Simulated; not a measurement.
**C$_{2}$H$_{7}$Al: nudged elastic band (part 2 of 2)**

Continued. System: C$_{2}$H$_{7}$Al. Method: RHF/def2-SVP. The run did not end well. One setting was made poor on purpose. It belongs to a series of runs on one base structure; here: band between the two ends.

Geometry of the input (Å):
```
Al 0.2319  0.0386  0.1240
H  0.1714  0.0317  1.7069
H  1.6452  0.0926  -0.5909
C  -1.4541  -0.0294  -0.9046
H  -1.9637  -0.9592  -0.6156
H  -2.1063  0.7628  -0.5130
C  -1.3703  0.0660  -2.4334
H  -2.3556  0.0069  -2.9025
H  -0.9160  1.0067  -2.7545
H  -0.7622  -0.7382  -2.8551
```

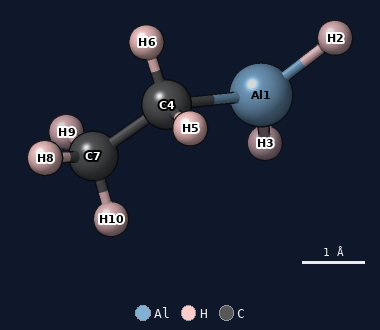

Figure 1. The input geometry (ball-and-stick view, seen at a tilt; atoms are numbered from 1 in the order of the input). Sticks mark near contacts.

```
Unfinished report: {"positions_ang":[[-0.37216893488617153,0.1440800027789652,0.5723328902007495],[1.2499968725503352,0.16113036329532188,0.7955553576249661],[1.1407017396135453,-0.08319649558020292,-0.4118061546839138],[-1.7192825126976936,-0.03212026838438091,-0.8731759984898124],[-2.1923722281622973,-1.0103653705529216,-0.7276364028096022],[-2.5163543540543163,0.6950442115373056,-0.6852259495776163],[-1.2178193028867006,0.08173118912218333,-2.3261795071111973],[-2.0550339215311526,0.03694414967358324,-3.0308273877316396],[-0.6731952977996803,1.0147608666801846,-2.499529551610805],[-0.5240720601458676,-0.7296086585700384,-2.5521092958111313]],"unchecked":["starts","cluster_reference","orbital_swaps","neighbouring_geometries","increment"],"mean_field":{"relativity":"none","state":{"energy":{"ev":-8746.7537768579,"hartree":-321.4372725368781},"converged":true,"gradient_ev":0.000015433382641104345,"stability":{"kind":"minimum","curvature_ev":12.371630782613869},"curvature_floor_ev":0.00030000000000000003,"spin_squared":1.0658141036401503e-14},"others":[],"fillings":{"estimated":0,"unestimated":0,"tried":0,"untried":0,"excluded_magnetic_sites":0},"n_dropped_functions":0,"n_trapped_functions":0,"passes":{"evaluations":4,"products":24},"factors":{"origin":"Cholesky decomposition","count":884,"bound_ev":0.0014694186341807933},"gradient_stop_ev":0.00009,"reference_kind":"stationary","symmetry":{"irreps":["A"],"axes":[[0.9998698996232724,-0.009708091755596381,0.012881645151599565],[0.00988499004492824,0.9998567294734602,-0.013740724087451585],[-0.012746403381286684,0.01386627134815716,0.9998226121266416]],"occupied":[{"A":16},{"A":16}]},"held":{"pivots":882,"left_out":0,"joined":2},"density_repulsion":{"missed_ev":0.00001731420843905543,"excess_ev":0.0,"most_excess_ev":0.0000864,"are_drawn_again":false,"n_first_factors":884,"energy_change_ev":0.0,"n_dropped_ends":0}},"factors":{"origin":"Cholesky decomposition","count":884,"bound_ev":0.0014694186341807933},"n_frozen":0,"n_occupied":[16,16],"n_virtual":[65,65],"reference":{"ev":-8746.7537768579,"hartree":-321.4372725368781},"total":{"ev":-8746.7537768579,"hartree":-321.4372725368781},"forces_ev_per_angstrom":[[0.2995427803768569,0.16111593639208663,0.4315577225245549],[-0.5124740512056533,-0.151510319547872,-0.5055077489370449],[0.18264613000185267,0.06171781988946137,0.3412583193625849],[0.2053073327920118,-0.0543732775878655,-0.4136969182772256],[-0.01725209874498124,-0.0046689114153106595,0.043506086723775095],[0.06243636587489647,0.004480255322187081,0.07030820744559213],[-0.10490621246412754,0.005854669733989797,0.15713990763337388],[0.10482519373519675,0.008562729434142805,-0.03172739805235959],[-0.13931593871774484,-0.049591041428833804,-0.010594251572089252],[-0.08080950164933276,0.018412139208187232,-0.082243926850868]],"charge_distribution":{"dipole_moment_e_ang":[-0.19662834573082624,-0.04380094322416621,-0.14555220344303216],"mulliken_charges_e":[0.4351750061723454,0.06595468359524692,-0.2485290414148742,-0.4604938603935844,0.05769525491172778,0.0616862702933586,0.0005100953945360587,0.025647376942191435,0.02688667499696029,0.03546753950209891],"lowdin_charges_e":[0.1363622599343728,0.07542743199893509,-0.1037445319364767,-0.13596390230300148,0.009508057104611889,0.006020817685795987,0.03380386628426102,-0.011732359173027174,-0.004912973859579672,-0.004768665735887634]},"n_threads":1,"memory_gib":1.7045454550534487,"seconds":{"hamiltonian":0.755333752,"orbitals":0.0,"second_order":0.0,"solver_start":0.0,"cycles":0.0,"cycle":0.0,"perturbative":0.0,"full_ci_increment":0.0,"forces":0.0}}
this run last wrote the band of iteration 10 to [file]
Error: NEB band did not converge after 10 iterations: max|band force component| = 6.91e-1 eV/Å (threshold 5.0e-2); raise `neb.max_iterations` in a new run, which can start from the last band evaluated (`neb.initial_path`, with `crystal.atoms` and `neb.final_atoms` set to its first and last images), add images, or start from endpoints closer to local minima. Where this run's directory can be resumed (`checkpoint.write`), a resume goes on for up to `neb.max_iterations` more; to start a new run from the last band, take its images' positions from the `neb_iteration` event of iteration 10 (`data.images[].positions_ang`), in the event stream of the run that computed that iteration (not this run's, if it was resumed behind it). With `checkpoint.write`, `steps/00-neb/state/checkpoint.json` in the run directory holds the last saved band, under `neb.evaluated.images[].positions_ang` (a band under a hybrid functional on support functions is neither saved nor resumed: `neb.initial_path` says where its path is): check the last entry of `neb.iterations` there, which is earlier than 10 if that iteration was not saved or its write failed. If the band's step has no `state` directory and holds `state.next`, a write was cut short, and the file is under `state.next` instead (behind a loss of power it can be under `state.prev`)
this run wrote the band of iteration 10 to [file] as well, whether or not its events were kept: a new run's `neb.initial_path` can list its `images[].positions_ang`
a run's events are kept only if it was started with --events-out <file>, and are in that file
```

The last band as extended XYZ (Å, eV, eV/Å):
```
10
Properties=species:S:1:pos:R:3:forces:R:3 image=0 energy=-8750.54500
Al    0.2319    0.0386    0.1240   -0.0138   0.0019  -0.0089
H     0.1714    0.0317    1.7069    0.0057  -0.0022   0.0096
H     1.6452    0.0926   -0.5909    0.0020   0.0010  -0.0027
C    -1.4541   -0.0294   -0.9046    0.0130  -0.0013   0.0255
H    -1.9637   -0.9592   -0.6156   -0.0047   0.0037  -0.0069
H    -2.1063    0.7628   -0.5130   -0.0032  -0.0026  -0.0091
C    -1.3703    0.0660   -2.4334    0.0110   0.0008  -0.0014
H    -2.3556    0.0069   -2.9025   -0.0024  -0.0006  -0.0022
H    -0.9160    1.0067   -2.7545   -0.0031   0.0000  -0.0019
H    -0.7622   -0.7382   -2.8551   -0.0045  -0.0008  -0.0019
10
Properties=species:S:1:pos:R:3:forces:R:3 image=1 energy=-8750.44446
Al    0.1367    0.0289    0.1105    0.1420   0.0244  -0.0506
H     0.4730    0.3149    1.6276   -0.2782   0.0062   0.1200
H     1.4016   -0.1847   -0.8125    0.0990  -0.0502  -0.0436
C    -1.5952   -0.0647   -0.8553    0.0556  -0.0316   0.0087
H    -2.0739   -1.0389   -0.6836    0.0638   0.0211   0.0252
H    -2.3387    0.6716   -0.5291    0.1038   0.0223   0.0558
C    -1.2914    0.1030   -2.3550   -0.0248   0.0020  -0.0306
H    -2.1769    0.0084   -2.9868   -0.0745   0.0009   0.0305
H    -0.8482    1.0814   -2.5618   -0.0393   0.0007  -0.0537
H    -0.5666   -0.6414   -2.6927   -0.0475   0.0041  -0.0618
10
Properties=species:S:1:pos:R:3:forces:R:3 image=2 energy=-8749.34753
Al   -0.0672    0.0744    0.2306    1.0125  -0.1241  -0.8620
H     1.0041    0.2665    1.3332   -0.9233   0.3713   1.8989
H     1.1566   -0.1241   -0.6913    0.2959  -0.3468  -1.3450
C    -1.7257   -0.0483   -0.8458   -0.2308   0.0012  -0.0721
H    -2.1961   -1.0323   -0.7307    0.0334   0.0066   0.1383
H    -2.5244    0.6734   -0.6572    0.0670   0.0601   0.1824
C    -1.2361    0.0890   -2.3079    0.0289   0.0546  -0.0268
H    -2.0546    0.0356   -3.0289   -0.1257  -0.0132   0.0781
H    -0.7172    1.0370   -2.4781   -0.0823  -0.0166   0.0063
H    -0.5190   -0.6928   -2.5624   -0.0756   0.0069   0.0018
10
Properties=species:S:1:pos:R:3:forces:R:3 image=3 energy=-8746.75378
Al   -0.3722    0.1441    0.5723    0.2995   0.1611   0.4316
H     1.2500    0.1611    0.7956   -0.5125  -0.1515  -0.5055
H     1.1407   -0.0832   -0.4118    0.1826   0.0617   0.3413
C    -1.7193   -0.0321   -0.8732    0.2053  -0.0544  -0.4137
H    -2.1924   -1.0104   -0.7276   -0.0173  -0.0047   0.0435
H    -2.5164    0.6950   -0.6852    0.0624   0.0045   0.0703
C    -1.2178    0.0817   -2.3262   -0.1049   0.0059   0.1571
H    -2.0550    0.0369   -3.0308    0.1048   0.0086  -0.0317
H    -0.6732    1.0148   -2.4995   -0.1393  -0.0496  -0.0106
H    -0.5241   -0.7296   -2.5521   -0.0808   0.0184  -0.0822
10
Properties=species:S:1:pos:R:3:forces:R:3 image=4 energy=-8748.82498
Al   -0.8211    0.2508    0.9130   -0.5248   0.0803   0.2256
H     1.4669    0.0354    0.3440    0.2097  -0.0538  -0.2675
H     1.3511   -0.0739   -0.3899    0.1751  -0.0208  -0.0408
C    -1.7640   -0.0166   -0.8538    0.0800  -0.0183  -0.2376
H    -2.2703   -0.9877   -0.7356    0.0000  -0.0428   0.0355
H    -2.5842    0.7134   -0.7611   -0.0274   0.0530   0.0372
C    -1.1845    0.0717   -2.2766    0.1304   0.0445   0.0931
H    -1.9474   -0.0064   -3.0541   -0.1112  -0.0409   0.0413
H    -0.6638    1.0152   -2.4554    0.0173   0.0708   0.0730
H    -0.4623   -0.7235   -2.4692    0.0509  -0.0719   0.0401
10
Properties=species:S:1:pos:R:3:forces:R:3 image=5 energy=-8749.04391
Al   -1.2763    0.3174    0.9557   -0.0116   0.0266   0.0376
H     1.7700    0.0185    0.2805    0.0566  -0.0064  -0.0045
H     1.7006   -0.1254   -0.4486    0.0399  -0.0066  -0.0332
C    -1.9572   -0.0024   -0.9045   -0.0896  -0.0830   0.0219
H    -2.4471   -0.9894   -0.8431   -0.0013   0.0214  -0.0166
H    -2.7994    0.7085   -0.9624   -0.0051   0.0111  -0.0522
C    -1.1320    0.0734   -2.1958    0.0221   0.0491   0.0026
H    -1.7549   -0.0581   -3.0840    0.0121  -0.0051  -0.0256
H    -0.6232    1.0353   -2.3043   -0.0180   0.0094   0.0276
H    -0.3602   -0.6993   -2.2321   -0.0051  -0.0164   0.0425
10
Properties=species:S:1:pos:R:3:forces:R:3 image=6 energy=-8749.09266
Al   -1.5211    0.3787    0.8845    0.0189   0.0105   0.0436
H     2.0819    0.0043    0.3806    0.0214  -0.0018   0.0051
H     2.2654   -0.1793   -0.3196    0.0095  -0.0019  -0.0099
C    -2.1595    0.0085   -0.9824   -0.0158  -0.0535  -0.0315
H    -2.6412   -0.9813   -0.9592   -0.0167  -0.0132  -0.0014
H    -2.9884    0.7137   -1.1504   -0.0127   0.0284  -0.0354
C    -1.1778    0.0705   -2.1630    0.0402   0.0585   0.0051
H    -1.6724   -0.0854   -3.1245   -0.0224  -0.0169  -0.0150
H    -0.6703    1.0379   -2.2233   -0.0177   0.0102   0.0110
H    -0.3962   -0.6892   -2.0813   -0.0046  -0.0203   0.0284
10
Properties=species:S:1:pos:R:3:forces:R:3 image=7 energy=-8749.10275
Al   -1.5368    0.4401    0.7875   -0.0060   0.0005   0.0135
H     2.4574   -0.0677    0.6223    0.0065   0.0003   0.0006
H     2.7646   -0.2115   -0.0432    0.0059  -0.0022  -0.0029
C    -2.2721    0.0158   -1.0366   -0.0028   0.0087  -0.0186
H    -2.7280   -0.9850   -0.9862   -0.0006  -0.0037  -0.0003
H    -3.1176    0.7005   -1.2075    0.0004   0.0007  -0.0012
C    -1.3064    0.0829   -2.2314    0.0078  -0.0049  -0.0105
H    -1.8028   -0.1352   -3.1809    0.0018  -0.0031   0.0100
H    -0.8513    1.0727   -2.3326   -0.0078   0.0008   0.0055
H    -0.4865   -0.6341   -2.1299   -0.0053   0.0031   0.0040
10
Properties=species:S:1:pos:R:3:forces:R:3 image=8 energy=-8749.10604
Al   -1.9501    0.5377    0.8150    0.0007   0.0004   0.0006
H     2.8691   -0.1500    0.5102    0.0026  -0.0025  -0.0165
H     2.9994   -0.2736   -0.2153   -0.0026   0.0025   0.0166
C    -2.4162    0.0222   -1.0742   -0.0034   0.0001  -0.0031
H    -2.8198   -1.0018   -1.0454    0.0001   0.0001   0.0001
H    -3.2649    0.6501   -1.3868   -0.0011  -0.0002   0.0014
C    -1.2988    0.1060   -2.1272    0.0053  -0.0003   0.0022
H    -1.6404   -0.1923   -3.1218   -0.0014   0.0002   0.0005
H    -0.9035    1.1219   -2.2189   -0.0002  -0.0009  -0.0003
H    -0.4544   -0.5419   -1.8742    0.0001   0.0005  -0.0015
```

Outcome:

| quantity | value |
| --- | --- |
| outcome | not converged |
| highest image above the start (band not converged) | 3.791 eV |
| highest image above the end | 2.352 eV |
| hardware | 1 thread of Arm Neoverse V2, 24 GiB of memory available, shared host |
| wall time | 57 s |
| peak memory | 0.13 GiB |

What went wrong:

The run did not converge: “NEB band did not converge after 10 iterations: max|band force component| = 6.91e-1 eV/Å (threshold 5.0e-2); raise `neb.max_iterations` in a new run, which can start from the last band evaluated (`neb.initial_path`, with `crystal.atoms` and `neb.final_atoms` set to its first and last images), add images, or start from endpoints closer to local minima …” Its last values aren't those of a finished run. A deliberately poor setting: few iterations.
